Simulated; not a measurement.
## Single-point calculation, with input and output: AcClO

The run: single-point calculation of AcClO (P4/nmm, 6 atoms in the cell). Method and program: DFT, PBE, plane waves, PAW, no spin polarisation.

The structure was built on a prototype by a generator; it need not be a known phase.

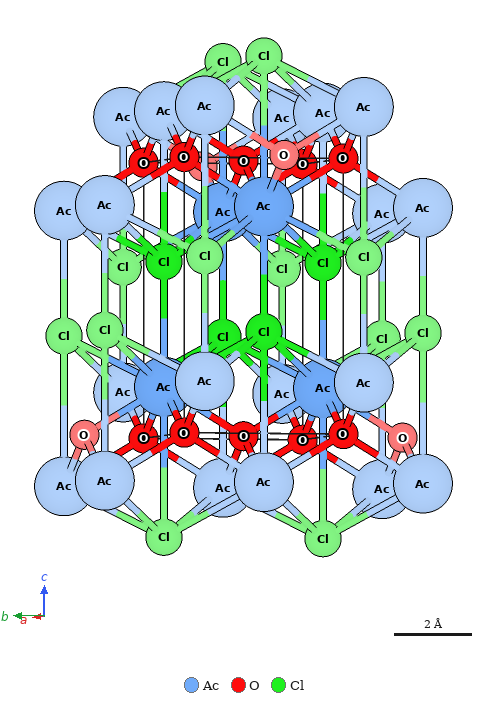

The structure as given in the input (ball-and-stick view of the cell of the calculation, seen at an oblique angle; neighbours outside the cell are drawn fainter). An atom can appear more than once, as a periodic image.

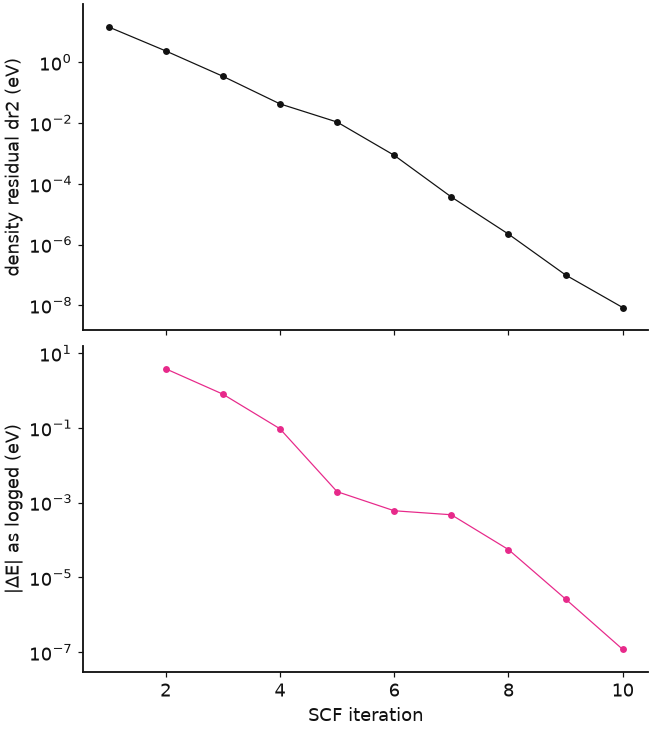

Convergence of the self-consistent field: density residual dr2 and size of the energy change against the SCF iteration. The residual falls at every step.

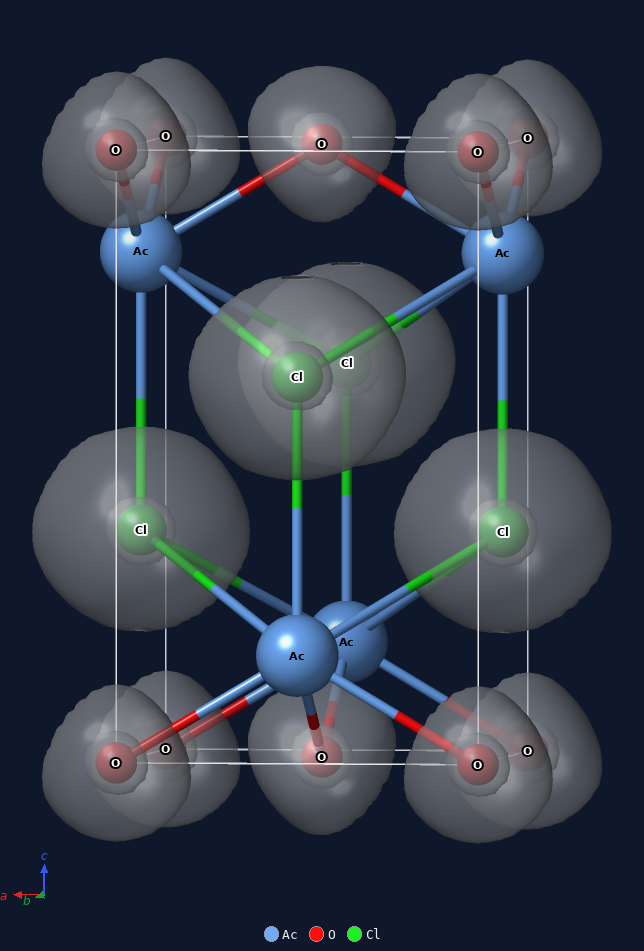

Isosurface of the electron localisation function at 0.7 (grey), seen at an oblique angle. Core shells and regions of very low density are left out. Sticks mark near contacts. The outline is the cell set on symmetry axes. Profiles from the grid: Ac–O (2.48 Å): the ELF is about 0.25 at the midpoint. The fields are those of the smooth PAW valence density.

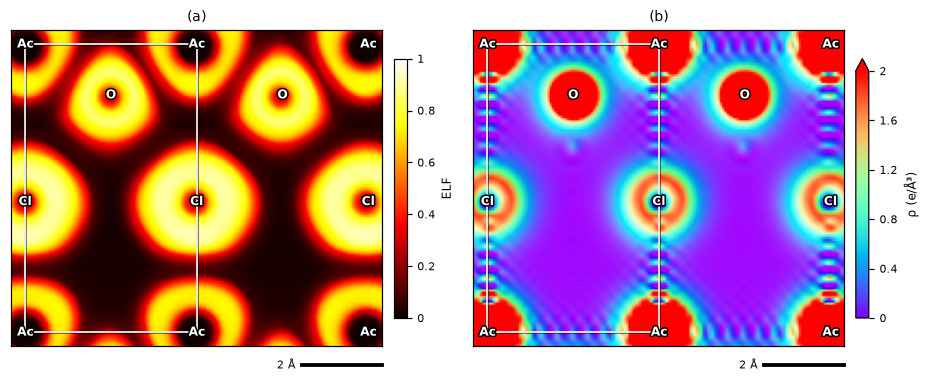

(a) electron localisation function; (b) valence pseudo-density on the (100) plane of the conventional cell. Atoms in the plane: Ac, O and Cl. Ac–O (2.48 Å): the density is about 0.45 e/Å³ at the midpoint; the ELF is about 0.25 at the midpoint. Ac–Cl (3.26 Å): ρ at the midpoint is about 0.02 e/Å³; the ELF is about 0.10 at the midpoint (ionic bonding with no shared pair). The density dies away to nearly zero in the voids. The strong features right at Ac lie inside the PAW spheres (semicore, d or f shells) and say nothing about bonding.

The input that produced these results follows, with the program's output.

**The input**
```yaml
crystal:
  lattice:
    - [4.2732175932, 0.0, 0.0]
    - [0.0, 4.2732175932, 0.0]
    - [0.0, 0.0, 7.1764951688]
  atoms:
    - { symbol: Ac, position: [0.5, 0.0, 0.1767035211] }
    - { symbol: Ac, position: [0.0, 0.5, 0.8232964789] }
    - { symbol: O, position: [0.0, 0.0, 0.0] }
    - { symbol: O, position: [0.5, 0.5, 0.0] }
    - { symbol: Cl, position: [0.5, 0.0, 0.6310391187] }
    - { symbol: Cl, position: [0.0, 0.5, 0.3689608813] }
basis:
  ecutwfc: 600
  ecutrho_ratio: 5
kpoints:
  mp_grid: { grid: [6, 6, 4] }
hamiltonian:
  xc: pbe
scf:
  occupations: { method: gaussian, width: 0.05 }
output:
  forces: true
  stress: true
  write_density: true
  write_potential: true
  elf: true
  volumetric_format: npy
```

Launched with:
```bash
dft run input.yaml --threads 4 --pin off --max-ram 8192MiB --backend cpu --events-out ev --progress --plain --runs-dir out
```

**The program's output**
```
Engine: dft, x86_64-unknown-linux-gnu
Pseudopotentials: kind: paw
Pseudopotential: Ac, paw, valence charge 21, recommended cutoff 590 eV (normal), Ac.paw
Pseudopotential: O, paw, valence charge 6, recommended cutoff 420 eV (normal), O.paw
Pseudopotential: Cl, paw, valence charge 7, recommended cutoff 420 eV (normal), Cl.paw
Functional definition: PBE
  parameter kappa = 0.804
  parameter beta = 0.06672455060314922
  exchange = pbe_x(kappa = kappa, mu = beta*pi^2/3)
  correlation = pbe_c(beta = beta)
Crystal: 6 atoms, lattice volume = 131.046 Å³
Basis set: ecut = 600 eV, 4357 PW (Γ), exchange–correlation on 80×80×144 points (8 copies of the dense FFT grid, shifted against one another)
Bands: 41, of which v1, the nominal top of the filled ones, is band 34 counted from 1 (33 counted from 0)
Symmetry: 16 space group operations
Space group: P4/nmm (ITA 129), of the structure as read, at distance tolerance 5.1e-5 Å
k-points: 30 of 144
Non-local potential: Ac, projectors of the file, l = 0: 3, l = 1: 3, l = 2: 3, l = 3: 3
Non-local potential: O, projectors of the file, l = 0: 2, l = 1: 2, l = 2: 1
Non-local potential: Cl, projectors of the file, l = 0: 2, l = 1: 2, l = 2: 2
PAW form: soft (Blöchl's): semilocal exchange-correlation on the pseudo side does not see the compensation charge
PAW one-centre angular grid: Ac, 590 points (default); XC on 64 Gauss nodes
PAW one-centre angular grid: O, 110 points (default); XC on 64 Gauss nodes
PAW one-centre angular grid: Cl, 110 points (default); XC on 64 Gauss nodes
Initial density: superposition of atomic densities (chi_scale 0.1, normalization cell, long waves kept (reshape's long-wave potential 0.05 eV rms))
Initial wavefunctions: pseudopotential atomic-orbital guess
Functional: x = pbe(κ = 0.804, μ = 0.2195149727645171), c = pbe(β = 0.06672455060314922)
SCF iter   1: F=—  HF=-35381.686567 eV  |F-HF|=—  |Δ(HF+E_count)|=         —  Δρ=6.50e-2  dr2=1.48e1  ethr=3.10e-3  ⟨swp⟩=17.0  Hψ=8380  notcnv=0
preconditioner: auto → Resta (q_TF=auto, 2.446 Å⁻¹)  ε∞=4.2  [insulator: Δε(μ)=2.505 eV  Ē_g=12.068 eV  σ=0.050 eV  W_gap=1.00  n_scr=36 (ndim 8)  ℏωp=21.5 eV  f_vac=0.000  D(μ)=0.00/eV (n_scr^D=0)  ε∞_Penn≈4.2]
SCF iter   2: F=—  HF=-35377.889007 eV  |F-HF|=—  |Δ(HF+E_count)|=    3.80e0  Δρ=2.56e-2  dr2=2.40e0  ethr=3.10e-3  ⟨swp⟩=6.4  Hψ=3099  notcnv=0  defer=77
SCF iter   3: F=—  HF=-35377.092456 eV  |F-HF|=—  |Δ(HF+E_count)|=   7.97e-1  Δρ=1.13e-2  dr2=3.51e-1  ethr=3.10e-3  ⟨swp⟩=5.5  Hψ=2510  notcnv=0  defer=79
SCF iter   4: F=—  HF=-35376.998102 eV  |F-HF|=—  |Δ(HF+E_count)|=   9.44e-2  Δρ=5.87e-3  dr2=4.32e-2  ethr=5.15e-4  ⟨swp⟩=5.6  Hψ=2344  notcnv=0  defer=77
SCF iter   5: F=—  HF=-35376.996138 eV  |F-HF|=—  |Δ(HF+E_count)|=   1.96e-3  Δρ=3.12e-3  dr2=1.09e-2  ethr=6.36e-5  ⟨swp⟩=3.3  Hψ=2234  notcnv=0  defer=76
SCF iter   6: F=—  HF=-35376.996742 eV  |F-HF|=—  |Δ(HF+E_count)|=   6.04e-4  Δρ=8.05e-4  dr2=8.74e-4  ethr=1.61e-5  ⟨swp⟩=2.0  Hψ=1603  notcnv=0  defer=76
SCF iter   7: F=—  HF=-35376.997214 eV  |F-HF|=—  |Δ(HF+E_count)|=   4.72e-4  Δρ=1.47e-4  dr2=3.71e-5  ethr=1.28e-6  ⟨swp⟩=2.4  Hψ=1756  notcnv=0  defer=76
SCF iter   8: F=—  HF=-35376.997269 eV  |F-HF|=—  |Δ(HF+E_count)|=   5.52e-5  Δρ=4.05e-5  dr2=2.22e-6  ethr=5.45e-8  ⟨swp⟩=2.2  Hψ=1993  notcnv=0  defer=76
SCF iter   9: F=—  HF=-35376.997272 eV  |F-HF|=—  |Δ(HF+E_count)|=   2.62e-6  Δρ=8.25e-6  dr2=1.00e-7  ethr=1.47e-10  ⟨swp⟩=24.2  Hψ=14196  notcnv=0
SCF iter  10: F=-35376.997272 eV  HF=-35376.997272 eV  |F-HF|=5.09e-9  |Δ(HF+E_count)|=   1.18e-7  Δρ=2.51e-6  dr2=8.46e-9  ethr=1.47e-10  ⟨swp⟩=10.7  Hψ=8672  notcnv=0
SCF 1 converged in 10 iterations: F = -35376.997272 eV  dr2 = 8.46e-9
  greatest PAW one-centre occupation: 0.994 electrons in one spin orbital (limit 2), on the Ac atom at site 1 (counted from 0), in its partial waves of l = 2
SCF converged after 10 iterations
Free energy (F): -35376.997272 eV
Harris-Foulkes:  -35376.997272 eV  (|F-HF|=5.09e-9)
Internal energy: -35376.997272 eV  (E = F + TS)
E sigma→0 (E₀):  -35376.997272 eV
Fermi energy:    11.029401 eV
--- Per-component energies (eV) ---
  E_band       = -1243.931450
  E_kinetic    = 1471.401854
  E_local      = -8582.233253  (includes V_loc(G=0)·N_el)
  E_nonlocal   = 1415.303132
  E_hartree    = 3136.963410
  E_xc         = -1602.361391
  E_vxc        = -883.435298  (∫ρ·V_xc dr)
  E_paw        = -24936.535098  (= ΣΔE_a)
  E_vpaw       = -938.894829  (= ΣTr[D̂ρ^β])
  E_aug_tail   = 0.001653  (compensation charges beyond the density's cutoff)
  E_ewald      = -6279.537579
  E_smearing   = -0.000000  (= −TS)
  E_closure    = 0.000000  (closes the sum)
  Σ components = -35376.997272   (vs F -35376.997272, Δ=0.00e0)
--- Forces (eV/Å), atoms counted from 1 ---
  atom   1  Ac     0.00000000     0.00000000     0.00027748
  atom   2  Ac     0.00000000     0.00000000    -0.00027748
  atom   3  O      0.00000000     0.00000000     0.00000000
  atom   4  O      0.00000000     0.00000000     0.00000000
  atom   5  Cl     0.00000000     0.00000000     0.00193284
  atom   6  Cl     0.00000000     0.00000000    -0.00193284
  max |Σ_I F_I| component: 1.39e-16 eV/Å
--- Stress (GPa, compression-positive) ---
       -0.001348       0.000000       0.000000
        0.000000      -0.001348       0.000000
        0.000000       0.000000       0.027179
  P = ⅓ Tr σ = 0.0082 GPa (0.082 kbar)
--- Band table (eV; the first three rows and the last of 30) ---
  k-point 0: bands = ["-62.3786", "-62.3785", "-62.3667", "-62.3667", "-62.3665", "-62.3665", "-62.3629", "-62.3628", "-62.3548", "-62.3547", "-23.3113", "-23.2022", "-7.4307", "-6.4610", "-5.0773", "-4.5018", "-3.3501", "-3.3501", "-2.8742", "-2.8258", "-2.8258", "-1.7892", "6.1892", "6.4857", "6.6409", "6.6409", "7.1040", "7.4257", "7.4257", "7.6831", "7.6831", "8.2961", "8.7648", "8.7648", "13.2607", "13.6920", "14.5644", "14.9207", "15.1511", "16.1128", "16.1708"]
  k-point 1: bands = ["-62.3786", "-62.3785", "-62.3667", "-62.3667", "-62.3665", "-62.3665", "-62.3629", "-62.3628", "-62.3548", "-62.3547", "-23.3108", "-23.2027", "-7.4288", "-6.4610", "-5.1274", "-4.4858", "-3.3450", "-3.3450", "-2.8320", "-2.8320", "-2.7332", "-1.8841", "5.8514", "6.6356", "6.6356", "6.8498", "7.0981", "7.4087", "7.4087", "7.7484", "7.7484", "8.0928", "8.7251", "8.7251", "13.4846", "14.0612", "14.8025", "14.9677", "15.0905", "15.7997", "15.9567"]
  k-point 2: bands = ["-62.3786", "-62.3785", "-62.3667", "-62.3667", "-62.3665", "-62.3665", "-62.3629", "-62.3628", "-62.3548", "-62.3547", "-23.3102", "-23.2032", "-7.4269", "-6.4610", "-5.1736", "-4.4714", "-3.3398", "-3.3398", "-2.8384", "-2.8384", "-2.5515", "-2.0218", "5.6614", "6.6317", "6.6317", "7.0923", "7.1174", "7.3876", "7.3876", "7.8245", "7.8245", "7.8479", "8.6771", "8.6771", "14.0033", "14.1695", "14.7665", "15.0253", "15.0540", "15.7998", "15.9772"]
  k-point 29: bands = ["-62.3785", "-62.3785", "-62.3667", "-62.3667", "-62.3664", "-62.3664", "-62.3629", "-62.3629", "-62.3546", "-62.3546", "-23.2135", "-23.2135", "-7.6623", "-7.6623", "-4.7148", "-4.7148", "-3.2347", "-3.2347", "-3.1546", "-3.1546", "-1.6283", "-1.6283", "6.0107", "6.0107", "6.1093", "6.1093", "7.5330", "7.5330", "8.1853", "8.1853", "8.2341", "8.2341", "8.6189", "8.6189", "15.3197", "15.3197", "15.4091", "15.4091", "16.4302", "16.4302", "16.5302"]
```

**File rho_z.tsv**
```
# z_ang	rho[e/angstrom^3]
# format = dft-planar-average/11
# lattice	4.273217593	0.000000000	0.000000000
# lattice	0.000000000	4.273217593	0.000000000
# lattice	0.000000000	0.000000000	7.176495169
# sites	6
# site	89	2.136608797	0.000000000	1.268111965
# site	89	0.000000000	2.136608797	5.908383203
# site	8	0.000000000	0.000000000	0.000000000
# site	8	2.136608797	2.136608797	0.000000000
# site	17	2.136608797	0.000000000	4.528649187
# site	17	0.000000000	2.136608797	2.647845982
0.000000	8.490295e-1
0.099674	8.278021e-1
0.199347	7.685754e-1
0.299021	6.850632e-1
0.398694	5.991801e-1
0.498368	5.341970e-1
0.598041	5.051900e-1
0.697715	5.212136e-1
0.797388	6.105644e-1
0.897062	7.503199e-1
0.996735	8.258314e-1
1.096409	8.672213e-1
1.196083	9.809205e-1
1.295756	1.022001e0
1.395430	9.142496e-1
1.495103	8.378199e-1
1.594777	7.878807e-1
1.694450	6.521068e-1
1.794124	5.092462e-1
1.893797	4.338234e-1
1.993471	3.964712e-1
2.093144	3.739165e-1
2.192818	3.592985e-1
2.292492	3.460602e-1
2.392165	3.311294e-1
2.491839	3.150062e-1
2.591512	3.006396e-1
2.691186	2.904502e-1
2.790859	2.842193e-1
2.890533	2.783791e-1
2.990206	2.679886e-1
3.089880	2.497742e-1
3.189553	2.245711e-1
3.289227	1.971183e-1
3.388900	1.734530e-1
3.488574	1.579881e-1
3.588248	1.526740e-1
3.687921	1.579881e-1
3.787595	1.734530e-1
3.887268	1.971183e-1
3.986942	2.245711e-1
4.086615	2.497742e-1
4.186289	2.679886e-1
4.285962	2.783791e-1
4.385636	2.842193e-1
4.485309	2.904502e-1
4.584983	3.006396e-1
4.684657	3.150062e-1
4.784330	3.311294e-1
4.884004	3.460602e-1
4.983677	3.592985e-1
5.083351	3.739165e-1
5.183024	3.964712e-1
5.282698	4.338234e-1
5.382371	5.092462e-1
5.482045	6.521068e-1
5.581718	7.878807e-1
5.681392	8.378199e-1
5.781066	9.142496e-1
5.880739	1.022001e0
5.980413	9.809205e-1
6.080086	8.672213e-1
6.179760	8.258314e-1
6.279433	7.503199e-1
6.379107	6.105644e-1
6.478780	5.212136e-1
6.578454	5.051900e-1
6.678127	5.341970e-1
6.777801	5.991801e-1
6.877475	6.850632e-1
6.977148	7.685754e-1
7.076822	8.278021e-1
```

**File v_z.tsv**
```
# z_ang	v_es[eV]	v_tot[eV]
# format = dft-planar-average/11
# xc	pbe
# density_cutoff_ev	3000
# datasets	Ac=:simpson_from_first_knot:soft	O=:simpson_from_first_knot:soft	Cl=:simpson_from_first_knot:soft
# lattice	4.273217593	0.000000000	0.000000000
# lattice	0.000000000	4.273217593	0.000000000
# lattice	0.000000000	0.000000000	7.176495169
# sites	6
# site	89	2.136608797	0.000000000	1.268111965
# site	89	0.000000000	2.136608797	5.908383203
# site	8	0.000000000	0.000000000	0.000000000
# site	8	2.136608797	2.136608797	0.000000000
# site	17	2.136608797	0.000000000	4.528649187
# site	17	0.000000000	2.136608797	2.647845982
0.000000	4.390727e0	-7.467652e0
0.099674	4.477901e0	-7.351084e0
0.199347	4.719056e0	-7.027850e0
0.299021	4.953241e0	-6.650258e0
0.398694	5.136435e0	-6.271375e0
0.498368	5.187001e0	-5.984496e0
0.598041	4.260980e0	-6.717585e0
0.697715	1.943488e0	-8.930147e0
0.797388	-7.561663e-1	-1.159204e1
0.897062	-2.326206e0	-1.321957e1
0.996735	-2.477044e0	-1.349043e1
1.096409	-1.993985e0	-1.313513e1
1.196083	-1.593894e0	-1.281386e1
1.295756	-1.609703e0	-1.284419e1
1.395430	-2.080069e0	-1.324890e1
1.495103	-2.836921e0	-1.386785e1
1.594777	-3.315718e0	-1.415008e1
1.694450	-2.685302e0	-1.329646e1
1.794124	-5.821696e-1	-1.098906e1
1.893797	2.159784e0	-8.084057e0
1.993471	4.138658e0	-5.988310e0
2.093144	4.882267e0	-5.129800e0
2.192818	5.180639e0	-4.709560e0
2.292492	5.491552e0	-4.249036e0
2.392165	5.725951e0	-3.855110e0
2.491839	5.981094e0	-3.405050e0
2.591512	6.314814e0	-2.853484e0
2.691186	6.772650e0	-2.126877e0
2.790859	7.369032e0	-1.305861e0
2.890533	8.106889e0	-4.891097e-1
2.990206	8.966783e0	6.006925e-1
3.089880	9.923301e0	1.840661e0
3.189553	1.092101e1	3.002662e0
3.289227	1.187419e1	4.093301e0
3.388900	1.265954e1	4.983860e0
3.488574	1.316036e1	5.559060e0
3.588248	1.332314e1	5.746388e0
3.687921	1.316036e1	5.559060e0
3.787595	1.265954e1	4.983860e0
3.887268	1.187419e1	4.093301e0
3.986942	1.092101e1	3.002662e0
4.086615	9.923301e0	1.840661e0
4.186289	8.966783e0	6.006925e-1
4.285962	8.106889e0	-4.891097e-1
4.385636	7.369032e0	-1.305861e0
4.485309	6.772650e0	-2.126877e0
4.584983	6.314814e0	-2.853484e0
4.684657	5.981094e0	-3.405050e0
4.784330	5.725951e0	-3.855110e0
4.884004	5.491552e0	-4.249036e0
4.983677	5.180639e0	-4.709560e0
5.083351	4.882267e0	-5.129800e0
5.183024	4.138658e0	-5.988310e0
5.282698	2.159784e0	-8.084057e0
5.382371	-5.821696e-1	-1.098906e1
5.482045	-2.685302e0	-1.329646e1
5.581718	-3.315718e0	-1.415008e1
5.681392	-2.836921e0	-1.386785e1
5.781066	-2.080069e0	-1.324890e1
5.880739	-1.609703e0	-1.284419e1
5.980413	-1.593894e0	-1.281386e1
6.080086	-1.993985e0	-1.313513e1
6.179760	-2.477044e0	-1.349043e1
6.279433	-2.326206e0	-1.321957e1
6.379107	-7.561663e-1	-1.159204e1
6.478780	1.943488e0	-8.930147e0
6.578454	4.260980e0	-6.717585e0
6.678127	5.187001e0	-5.984496e0
6.777801	5.136435e0	-6.271375e0
6.877475	4.953241e0	-6.650258e0
6.977148	4.719056e0	-7.027850e0
7.076822	4.477901e0	-7.351084e0
```

**Results in brief**

| quantity | value |
| --- | --- |
| outcome | converged |
| space group (tolerance 0.01 Å) | P4/nmm (129) |
| electrons treated | 68 |
| free energy | −35376.9973 eV |
| Fermi energy | 11.029 eV |
| gap on the k-point mesh | 4.46 eV |
| pressure | 0.01 GPa |
| largest force (length of the vector) | 0.002 eV/Å |
| hardware | 4 threads of Intel Xeon @ 2.90GHz (Ice Lake), 64 GiB of memory available, shared host |
| wall time | 7.5 s (CPU time 27 s) |
| peak memory | 0.91 GiB |

**Remarks**

Settings chosen away from the usual ones: hamiltonian.xc = "pbe". Spin–orbit coupling is left out, which matters for Ac.
